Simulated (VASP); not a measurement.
# From one sheet to two: 1T-ZrS2 monolayer, part 2 of 9

What are the lattice, gap and band positions of 1T-ZrS2 monolayer, and what does a second sheet change?

VASP 6.6.1, plane waves and PAW; the level of theory is named at each step.

So far: The structure; Relaxing the monolayer.

### 2. Relaxing the monolayer (continued)

Level of this step: r2SCAN with rVV10; plane waves and PAW (Zr_sv, S) (VASP).

OUTCAR, selected parts (step 2):

```text
ion  position               nearest neighbor table
   1  0.000  0.000  0.500-   2 2.60   3 2.60   2 2.60   3 2.60   3 2.60   2 2.60
   2  0.333  0.667  0.432-   1 2.60   1 2.60   1 2.60
   3  0.667  0.333  0.568-   1 2.60   1 2.60   1 2.60

  LATTYP: Found a hexagonal cell.
 ALAT       =     3.6800000000
 C/A-ratio  =     5.9782608696

 Subroutine GETGRP returns: Found 12 space group operations
 (whereof 12 operations were pure point group operations)

The static configuration has the point symmetry D_3d.

 Found     12 irreducible k-points:

   k-points           NKPTS =     12   k-points in BZ     NKDIM =     12   number of bands    NBANDS=     18

   dimension x,y,z NGX =    18 NGY =   18 NGZ =  108
   dimension x,y,z NGXF=    36 NGYF=   36 NGZF=  216

   ENCUT  =  350.0 eV  25.72 Ry    5.07 a.u.   5.61  5.61 33.56*2*pi/ulx,y,z

   NELECT =      24.0000    total number of electrons

 k-points in reciprocal lattice and weights: Automatic mesh
   0.00000000  0.00000000  0.00000000       0.012
   0.11111111  0.00000000  0.00000000       0.074
   0.22222222 -0.00000000  0.00000000       0.074
   0.33333333 -0.00000000  0.00000000       0.074
   0.44444444 -0.00000000  0.00000000       0.074
   0.11111111  0.11111111  0.00000000       0.074
   0.22222222  0.11111111  0.00000000       0.148
   0.33333333  0.11111111  0.00000000       0.148
   0.44444444  0.11111111  0.00000000       0.074
   0.22222222  0.22222222  0.00000000       0.074
   0.33333333  0.22222222  0.00000000       0.148
   0.33333333  0.33333333  0.00000000       0.025

 dipolmoment           0.000000      0.000000      0.000000 electrons x Angstroem

 average (electrostatic) potential at core
       1 -92.8886       2 -96.8607       3 -96.8607

 E-fermi :  -3.7176

 k-point     1 :       0.0000    0.0000    0.0000
  band No.  band energies     occupation
    ...
      8      -6.5722      2.00000
      9      -6.5722      2.00000
     10      -4.6580      2.00000
     11      -3.8461      2.00000
     12      -3.8461      2.00000
     13      -1.8223      0.00000
     14      -1.8223      0.00000
     15      -0.7960      0.00000
     16       1.8024      0.00000
     17       1.8024      0.00000
    ...

 k-point     2 :       0.1111    0.0000    0.0000
  band No.  band energies     occupation
    ...
      8      -6.8025      2.00000
      9      -6.4987      2.00000
     10      -4.5886      2.00000
     11      -4.3863      2.00000
     12      -4.1559      2.00000
     13      -1.7420      0.00000
     14      -1.4242      0.00000
     15      -0.6415      0.00000
     16       1.3025      0.00000
     17       1.7151      0.00000
    ...

 k-point     3 :       0.2222   -0.0000    0.0000
  band No.  band energies     occupation
    ...
      8      -6.9521      2.00000
      9      -6.3485      2.00000
     10      -5.8384      2.00000
     11      -4.6126      2.00000
     12      -4.2149      2.00000
     13      -1.8992      0.00000
     14      -0.7613      0.00000
     15      -0.2819      0.00000
     16       1.0725      0.00000
     17       1.6698      0.00000
    ...

  Total        0.0269213      0.0269213     -0.0974326      0.0000000      0.0000000     -0.0000000
  in kB        0.1677231      0.1677231     -0.6070183      0.0000000      0.0000000     -0.0000000
  external PRESSURE =      -0.0905240 kB  Pullay stress =       0.0000000 kB

  energy-cutoff  :      350.00
  volume of cell :      257.17
      direct lattice vectors                 reciprocal lattice vectors
     3.673921640  0.000000000  0.000000000     0.272188712  0.157148226  0.000000000
    -1.836960820  3.181709472  0.000000000     0.000000000  0.314296453  0.000000000
     0.000000000  0.000000000 22.000000000     0.000000000  0.000000000  0.045454545

 POSITION                                       TOTAL-FORCE (eV/Angst)
 -----------------------------------------------------------------------------------
      0.00000      0.00000     11.00000        -0.000000      0.000000      0.000000
     -0.00000      2.12114      9.55642        -0.000000      0.000000     -0.001111
      1.83696      1.06057     12.44358         0.000000      0.000000      0.001111
 -----------------------------------------------------------------------------------
    total drift:                               -0.000000      0.000000      0.000000

  FREE ENERGIE OF THE ION-ELECTRON SYSTEM (eV)
  ---------------------------------------------------
  free  energy   TOTEN  =       -43.4362815941 eV

  energy  without entropy=      -43.4362815941  energy(sigma->0) =      -43.43628159

 reached required accuracy - stopping structural energy minimisation

 vacuum level on the upper side and lower side of the slab         2.969         2.969

 total charge
# of ion       s       p       d       tot
------------------------------------------
    1        2.165   6.025   1.372   9.563
    2        1.332   2.444   0.000   3.776
    3        1.332   2.444   0.000   3.776
--------------------------------------------------
tot          4.829  10.914   1.372  17.115

[... 3 further parts left out ...]
```

CONTCAR:

```
ZrS2
   1.00000000000000
     3.6739216402422041    0.0000000000000000    0.0000000000000000
    -1.8369608201211021    3.1817094719365655    0.0000000000000000
     0.0000000000000000    0.0000000000000000   22.0000000000000000
  Zr              S
     1     2
Direct
     0.0000000000000000    0.0000000000000000    0.5000000000000000
     0.3333333332999970    0.6666666667000030    0.4343828351963578
     0.6666666667000030    0.3333333332999970    0.5656171648036421
```

The gap is read on the k-mesh alone, so it is an upper bound where the band edges lie off the mesh. The PAW data sets were made with PBE, which is usual practice but a small mismatch for other functionals. The run keeps the 12 symmetry operations of its start, so it cannot find a distortion of lower symmetry.

Relaxation path:

| step | energy less that of the first step (eV) | largest force (eV/Å) | pressure (GPa) | volume (Å³) |
| --- | --- | --- | --- | --- |
| 1 | 0.0000 | 0.6733 | -0.93 | 258.02 |
| 2 | -0.0252 | 0.0940 | 0.30 | 250.26 |
| 3 | -0.0278 | 0.2321 | 0.00 | 252.01 |
| 4 | -0.0344 | 0.1577 | 0.00 | 253.63 |
| 5 | -0.0404 | 0.0011 | -0.01 | 257.17 |

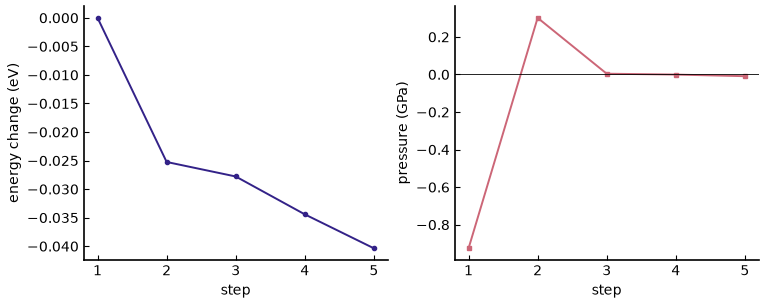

Energy and pressure along the relaxation.

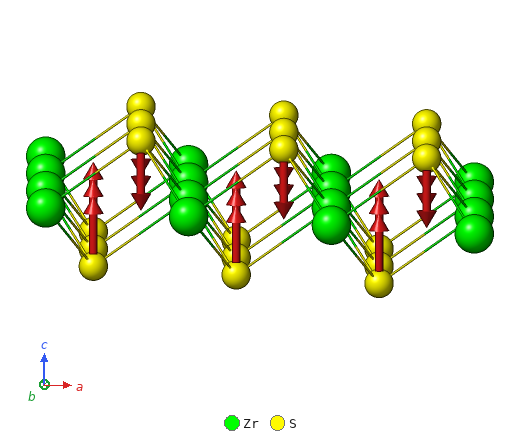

Displacements in the relaxation, exaggerated, measured against the changing cell; the longest in the cell stands for 0.06 Å. 3×3×1 cells are drawn. Some periodic images of atoms are drawn too.

| cell as run | before | after | change |
| --- | --- | --- | --- |
| a (Å) | 3.680 | 3.674 | -0.2 % |
| b (Å) | 3.680 | 3.674 | -0.2 % |

The atoms that moved most (Å, along periodic axes as changes of fractional coordinates times the final cell, across vacuum about the mean position):

| atom | dx | dy | dz | length |
| --- | --- | --- | --- | --- |
| S2 | 0.000 | 0.000 | 0.056 | 0.056 |
| S3 | 0.000 | 0.000 | -0.056 | 0.056 |

The relaxed structure:

```xyz
3
Lattice="3.6739 0.0000 0.0000 -1.8370 3.1817 0.0000 0.0000 0.0000 22.0000" Properties=species:S:1:pos:R:3
Zr    0.0000    0.0000   11.0000
S     0.0000    2.1211    9.5564
S     1.8370    1.0606   12.4436
```

This step gave:

- electronic cycles: 68
- electrons: 24
- free energy (TOTEN): -43.44 eV
- Fermi energy: -3.718 eV
- metallic: no
- dipole moment: 0, 0, 0 e·Å
- gap on the k-mesh: 1.538 eV
- least direct gap on the k-mesh: 2.024 eV

The run ended after 5 ionic steps, 0.040 eV below its first step, once forces and stress met EDIFFG = -0.015.

### 3. A second relaxation

The plane waves were chosen for the start cell, so the relaxation is repeated from its end.

INCAR

```
SYSTEM = ZrS2
PREC = Normal
ENCUT = 350
EDIFF = 1E-06
NELM = 120
ISMEAR = 0
SIGMA = 0.03
LREAL = .FALSE.
ALGO = Normal
METAGGA = R2SCAN
LUSE_VDW = .TRUE.
IVDW_NL = 2
BPARAM = 11.95
CPARAM = 0.0093
LASPH = .TRUE.
NBANDS = 18
LORBIT = 11
LWAVE = .FALSE.
LCHARG = .FALSE.
KPAR = 4
IBRION = 2
NSW = 30
ISIF = 3
EDIFFG = -0.015
POTIM = 0.4
IDIPOL = 3
LDIPOL = .TRUE.
DIPOL = 0.5 0.5 0.5
LATTICE_CONSTRAINTS = .TRUE. .TRUE. .FALSE.
```

POSCAR

```
ZrS2
1.0
    3.6739216402      0.0000000000      0.0000000000
   -1.8369608201      3.1817094719      0.0000000000
    0.0000000000      0.0000000000     22.0000000000
Zr S
1 2
Direct
    0.0000000000      0.0000000000      0.5000000000
    0.3333333333      0.6666666667      0.4343828352
    0.6666666667      0.3333333333      0.5656171648
```

KPOINTS

```
Automatic mesh
0
Gamma
9 9 1
0 0 0
```

The projector-augmented-wave data sets are Zr_sv and S (PBE family, release 64).

Run with:

```bash
$ mpirun -np 4 vasp_std
```

The log of the run:

```text
[banner, memory and clock lines left out]
running    4 mpi-ranks, on    1 nodes
 distrk:  each k-point on    1 cores,    4 groups
 distr:  one band on    1 cores,    1 groups

 POSCAR found type information on POSCAR ZrS
 POSCAR found :  2 types and       3 ions
 [... a notice as in an earlier step ...]

 [... a notice as in an earlier step ...]

 LDA part: xc-table for (None), standard interpolation
 POSCAR, INCAR and KPOINTS ok, starting setup
 FFT: planning ... GRIDC
 FFT: planning ... GRID_SOFT
 FFT: planning ... GRID
 WAVECAR not read
 entering main loop
       N       E                     dE             d eps       ncg     rms          rms(c)
Total rVV10 correction in eV:      0.6513267    24.9436340
Total rVV10 correction in eV:      0.6513267    24.9436340
Total rVV10 correction in eV:      0.6513267    24.9436340
Total rVV10 correction in eV:      0.6513267    24.9436340
DAV:   1     0.871858992422E+02    0.87186E+02   -0.95820E+03   584   0.757E+02
DAV:   2    -0.384267352651E+02   -0.12561E+03   -0.12326E+03   602   0.193E+02
DAV:   3    -0.531826100977E+02   -0.14756E+02   -0.14705E+02   774   0.536E+01
DAV:   4    -0.536173708711E+02   -0.43476E+00   -0.43296E+00   614   0.952E+00
DAV:   5    -0.536436547031E+02   -0.26284E-01   -0.26260E-01   692   0.180E+00    0.176E+01
Total rVV10 correction in eV:      0.6598288    24.9452789
Total rVV10 correction in eV:      0.6598288    24.9452789
Total rVV10 correction in eV:      0.6598288    24.9452789
Total rVV10 correction in eV:      0.6598288    24.9452789
DAV:   6    -0.434167023857E+02    0.10227E+02   -0.72352E+00   604   0.189E+01    0.809E+00
Total rVV10 correction in eV:      0.6639864    24.9449122
Total rVV10 correction in eV:      0.6639864    24.9449122
Total rVV10 correction in eV:      0.6639864    24.9449122
Total rVV10 correction in eV:      0.6639864    24.9449122
DAV:   7    -0.433962901587E+02    0.20412E-01   -0.79123E-01   602   0.572E+00    0.397E+00
Total rVV10 correction in eV:      0.6662365    24.9448515
Total rVV10 correction in eV:      0.6662365    24.9448515
Total rVV10 correction in eV:      0.6662365    24.9448515
Total rVV10 correction in eV:      0.6662365    24.9448515
DAV:   8    -0.434321193004E+02   -0.35829E-01   -0.15063E-01   642   0.222E+00    0.462E-01
Total rVV10 correction in eV:      0.6680630    24.9447757
Total rVV10 correction in eV:      0.6680630    24.9447757
Total rVV10 correction in eV:      0.6680630    24.9447757
Total rVV10 correction in eV:      0.6680630    24.9447757
DAV:   9    -0.434325096511E+02   -0.39035E-03   -0.17512E-02   552   0.787E-01    0.559E-01
Total rVV10 correction in eV:      0.6687120    24.9448130
Total rVV10 correction in eV:      0.6687120    24.9448130
Total rVV10 correction in eV:      0.6687120    24.9448130
Total rVV10 correction in eV:      0.6687120    24.9448130
DAV:  10    -0.434334394710E+02   -0.92982E-03   -0.10560E-03   676   0.205E-01    0.348E-01
Total rVV10 correction in eV:      0.6698261    24.9448173
Total rVV10 correction in eV:      0.6698261    24.9448173
Total rVV10 correction in eV:      0.6698261    24.9448173
Total rVV10 correction in eV:      0.6698261    24.9448173
DAV:  11    -0.434341392657E+02   -0.69979E-03   -0.85349E-04   552   0.219E-01    0.110E-01
Total rVV10 correction in eV:      0.6704253    24.9447707
Total rVV10 correction in eV:      0.6704253    24.9447707
Total rVV10 correction in eV:      0.6704253    24.9447707
Total rVV10 correction in eV:      0.6704253    24.9447707
DAV:  12    -0.434344728155E+02   -0.33355E-03   -0.16192E-04   578   0.826E-02    0.217E-02
Total rVV10 correction in eV:      0.6712697    24.9445511
Total rVV10 correction in eV:      0.6712697    24.9445511
Total rVV10 correction in eV:      0.6712697    24.9445511
Total rVV10 correction in eV:      0.6712697    24.9445511
DAV:  13    -0.434350112156E+02   -0.53840E-03   -0.22703E-04   534   0.763E-02    0.201E-02
Total rVV10 correction in eV:      0.6717183    24.9443450
Total rVV10 correction in eV:      0.6717183    24.9443450
Total rVV10 correction in eV:      0.6717183    24.9443450
Total rVV10 correction in eV:      0.6717183    24.9443450
DAV:  14    -0.434352841461E+02   -0.27293E-03   -0.70527E-05   576   0.483E-02    0.197E-02
Total rVV10 correction in eV:      0.6721967    24.9440030
Total rVV10 correction in eV:      0.6721967    24.9440030
Total rVV10 correction in eV:      0.6721967    24.9440030
Total rVV10 correction in eV:      0.6721967    24.9440030
DAV:  15    -0.434356854501E+02   -0.40130E-03   -0.95605E-05   586   0.634E-02    0.108E-02
Total rVV10 correction in eV:      0.6722578    24.9438548
Total rVV10 correction in eV:      0.6722578    24.9438548
Total rVV10 correction in eV:      0.6722578    24.9438548
Total rVV10 correction in eV:      0.6722578    24.9438548
DAV:  16    -0.434358484514E+02   -0.16300E-03   -0.19845E-05   592   0.285E-02    0.313E-03
Total rVV10 correction in eV:      0.6722416    24.9436948
Total rVV10 correction in eV:      0.6722416    24.9436948
Total rVV10 correction in eV:      0.6722416    24.9436948
Total rVV10 correction in eV:      0.6722416    24.9436948
DAV:  17    -0.434359837193E+02   -0.13527E-03   -0.15673E-05   564   0.210E-02    0.226E-03
Total rVV10 correction in eV:      0.6722275    24.9436614
Total rVV10 correction in eV:      0.6722275    24.9436614
Total rVV10 correction in eV:      0.6722275    24.9436614
Total rVV10 correction in eV:      0.6722275    24.9436614
DAV:  18    -0.434360062796E+02   -0.22560E-04   -0.99876E-07   452   0.781E-03    0.785E-04
Total rVV10 correction in eV:      0.6722192    24.9436454
Total rVV10 correction in eV:      0.6722192    24.9436454
Total rVV10 correction in eV:      0.6722192    24.9436454
Total rVV10 correction in eV:      0.6722192    24.9436454
DAV:  19    -0.434360191616E+02   -0.12882E-04   -0.11882E-06   458   0.778E-03    0.523E-04
Total rVV10 correction in eV:      0.6722173    24.9436470
Total rVV10 correction in eV:      0.6722173    24.9436470
Total rVV10 correction in eV:      0.6722173    24.9436470
Total rVV10 correction in eV:      0.6722173    24.9436470
DAV:  20    -0.434360215078E+02   -0.23462E-05   -0.27582E-07   434   0.487E-03    0.365E-04
Total rVV10 correction in eV:      0.6722168    24.9436494
Total rVV10 correction in eV:      0.6722168    24.9436494
Total rVV10 correction in eV:      0.6722168    24.9436494
Total rVV10 correction in eV:      0.6722168    24.9436494
DAV:  21    -0.434360222853E+02   -0.77755E-06   -0.14087E-07   342   0.365E-03
Total rVV10 correction in eV:      0.6722158    24.9436510
Total rVV10 correction in eV:      0.6722158    24.9436510
Total rVV10 correction in eV:      0.6722158    24.9436510
Total rVV10 correction in eV:      0.6722158    24.9436510
Total rVV10 correction in eV:      0.6722165    24.9436507
Total rVV10 correction in eV:      0.6722165    24.9436507
Total rVV10 correction in eV:      0.6722165    24.9436507
Total rVV10 correction in eV:      0.6722165    24.9436507
   1 F= -.43436022E+02 E0= -.43436022E+02  d E =-.434360E+02
 curvature:   0.00 expect dE= 0.000E+00 dE for cont linesearch  0.000E+00
 trial: gam= 0.00000 g(F)=  0.262E-07 g(S)=  0.156E-04 ort = 0.000E+00 (trialstep = 0.100E+01)
 search vector abs. value=  0.156E-04
 reached required accuracy - stopping structural energy minimisation
```

Elapsed: 2.7 min, on 4 MPI ranks of Intel Xeon Platinum 8259CL at 2.50GHz (Skylake/Cascade Lake), shared host; peak memory 1.3 GiB.

Parts of OUTCAR (step 3):

```text
  LATTYP: Found a hexagonal cell.
 ALAT       =     3.6739216402
 C/A-ratio  =     5.9881516686

The static configuration has the point symmetry D_3d.

 Found     12 irreducible k-points:

   ENCUT  =  350.0 eV  25.72 Ry    5.07 a.u.   5.60  5.60 33.56*2*pi/ulx,y,z

   NELECT =      24.0000    total number of electrons

 E-fermi :  -3.7251

 k-point     1 :       0.0000    0.0000    0.0000
  band No.  band energies     occupation
    ...
      8      -6.5778      2.00000
      9      -6.5778      2.00000
     10      -4.6631      2.00000
     11      -3.8516      2.00000
     12      -3.8516      2.00000
     13      -1.8281      0.00000
     14      -1.8280      0.00000
     15      -0.8018      0.00000
     16       1.7969      0.00000
     17       1.7969      0.00000
    ...

 k-point     2 :       0.1111    0.0000    0.0000
  band No.  band energies     occupation
    ...
      8      -6.8080      2.00000
      9      -6.5043      2.00000
     10      -4.5941      2.00000
     11      -4.3915      2.00000
     12      -4.1613      2.00000
     13      -1.7476      0.00000
     14      -1.4299      0.00000
     15      -0.6473      0.00000
     16       1.2966      0.00000
     17       1.7097      0.00000
    ...

  Total        0.0246118      0.0246118     -0.0878437     -0.0000000      0.0000000      0.0000000
  in kB        0.1533346      0.1533346     -0.5472781     -0.0000000      0.0000000      0.0000000
  external PRESSURE =      -0.0802030 kB  Pullay stress =       0.0000000 kB

 POSITION                                       TOTAL-FORCE (eV/Angst)
 -----------------------------------------------------------------------------------
      0.00000      0.00000     11.00000         0.000000      0.000000     -0.000000
     -0.00000      2.12114      9.55642        -0.000000     -0.000000     -0.000583
      1.83696      1.06057     12.44358         0.000000      0.000000      0.000583
 -----------------------------------------------------------------------------------
    total drift:                               -0.000000      0.000000      0.000000

  FREE ENERGIE OF THE ION-ELECTRON SYSTEM (eV)
  ---------------------------------------------------
  free  energy   TOTEN  =       -43.4360222853 eV

  energy  without entropy=      -43.4360222853  energy(sigma->0) =      -43.43602229

 vacuum level on the upper side and lower side of the slab         2.983         2.983

[... 7 parts as in an earlier step ...]

[... 7 further parts left out ...]
```

CONTCAR:

```
ZrS2
   1.00000000000000
     3.6739216402000001    0.0000000000000000    0.0000000000000000
    -1.8369608201000001    3.1817094719000001    0.0000000000000000
     0.0000000000000000    0.0000000000000000   22.0000000000000000
  Zr              S
     1     2
Direct
     0.0000000000000000    0.0000000000000000    0.5000000000000000
     0.3333333332999970    0.6666666667000030    0.4343828351999974
     0.6666666667000030    0.3333333332999970    0.5656171648000026
```

Little changed from the start: no atom moved by 0.005 Å and no cell edge by 0.1 %.

This step gave:

- electronic cycles: 21
- Fermi energy: -3.725 eV
- least direct gap on the k-mesh: 2.023 eV

The start already met the threshold, so nothing moved.

[end of part 2 of 9]

[Lines on the potential files, build, host, timing and source positions are cut from VASP's logs without a mark.]

[Logs are printed without paths, hosts, clocks, repeated set-up lines and the standing remarks that a program may print on its own settings, such as how far it seeks lower states.]

[Hosts, paths, dates, database ids (printed as entryN), source tags and the programs' standing remarks are cut or masked in the printed files.]

[Runs that stopped without an error message from VASP are left out.]

[In band tables of VASP the shares of atoms and orbitals are scaled to a sum of 1 inside the atoms' spheres.]
